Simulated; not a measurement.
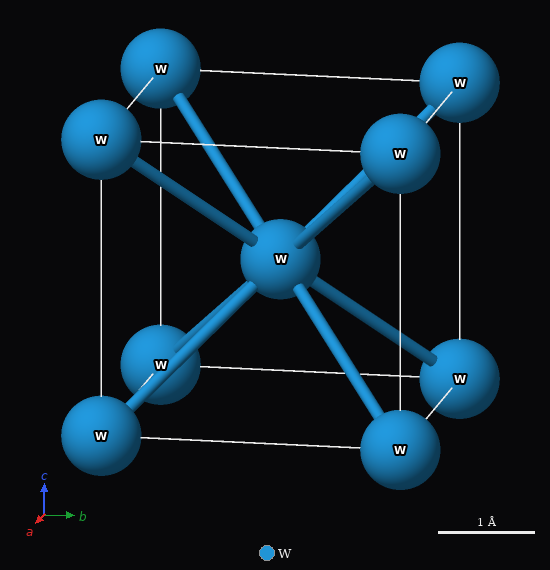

The crystal in a ball-and-stick representation, seen slightly off an axis. The parallelepiped is the conventional unit cell.

Cell parameters: a = 3.185 Å, b = 3.185 Å, c = 3.185 Å, α = 90.00°, β = 90.00°, γ = 90.00°.

### How many atoms does the box hold, once sharing is allowed for?

2 (tungsten), counting shared atoms by their share.

### Which of the Bravais lattices applies?

Body-centred cubic.

### What structure family is shown?

Body-centred cubic (W type).

### What lies around W?

Eight W in a cubic arrangement at about 2.8 Å. Not all metal-metal contacts are counted.

### What kind of network do the bonds form?

The bonds build a three-dimensional framework.

Its origin is the standard structure of this element. Earlier steps of the study may have refined or changed the cell and positions. It went into a calculation with the program.

At this level of theory the cell isn't at rest (stretched, at -5 GPa), so its distances can differ from those at equilibrium, the more so the softer the solid.

A run of the r2SCAN single point behind this took 3 s on 2 threads (processor not recorded). The program was a development build.
